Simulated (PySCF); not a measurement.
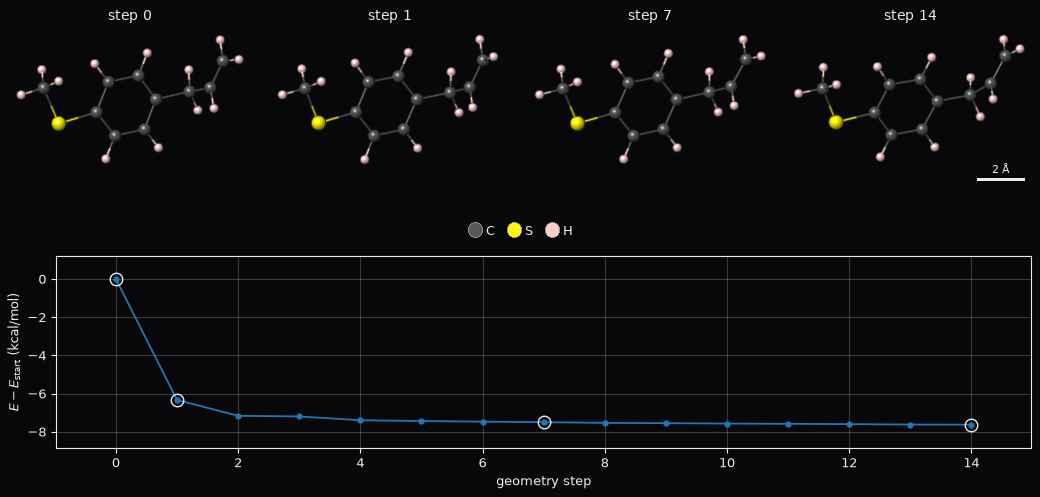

Frames of a relaxation of C$_{10}$H$_{12}$S, marked on the history of the run. Style: ball-and-stick. Shown at a tilt.

The start comes from GFN2-xTB. Its atoms were then displaced at random by about 0.01 Å.

Theory: PBE0-D3(BJ)/def2-SVP geometry optimisation, gas phase (PySCF 2.14.0, density-fitted response routines). 

> Describe the path.

The largest moves after the best rigid fit, 0.54 Å, are those of H atoms. Largest moves by element: H 0.54 Å, C 0.34 Å, S 0.21 Å. Among the contacts that change: C–C 1.560 → 1.511 Å, C–H 1.046 → 1.094 Å, C–S 1.834 → 1.798 Å, C–H 1.125 → 1.093 Å. Among the angles between lasting bonds that change: C–C–C 108.9° → 113.3°, C–C–C 121.7° → 117.7°, H–C–H 110.0° → 106.3°. Among other motions, torsion angles change about C–C by about 25°. Over 14 geometry steps the energy falls by 7.63 kcal/mol. From step 0 to 1: an H atom moves most (0.29 Å), energy −6.33 kcal/mol. From step 1 to 7: an H atom moves most (0.41 Å), energy −1.17 kcal/mol. From step 7 to 14: an H atom moves most (0.37 Å), energy −0.13 kcal/mol.

```
step  E − E(0), kcal/mol
   0                0.00
   1               -6.33
   2               -7.16
   3               -7.20
   4               -7.40
   5               -7.44
   6               -7.47
   7               -7.50
   8               -7.53
   9               -7.55
  10               -7.57
  11               -7.58
  12               -7.60
  13               -7.62
  14               -7.63
```

Run time: the PBE0-D3(BJ)/def2-SVP geometry optimisation behind this (23 atoms in its input) took 3.4 min of wall time on one thread of AMD EPYC 9R45, with a peak memory of 0.94 GiB. The host was shared with other jobs.
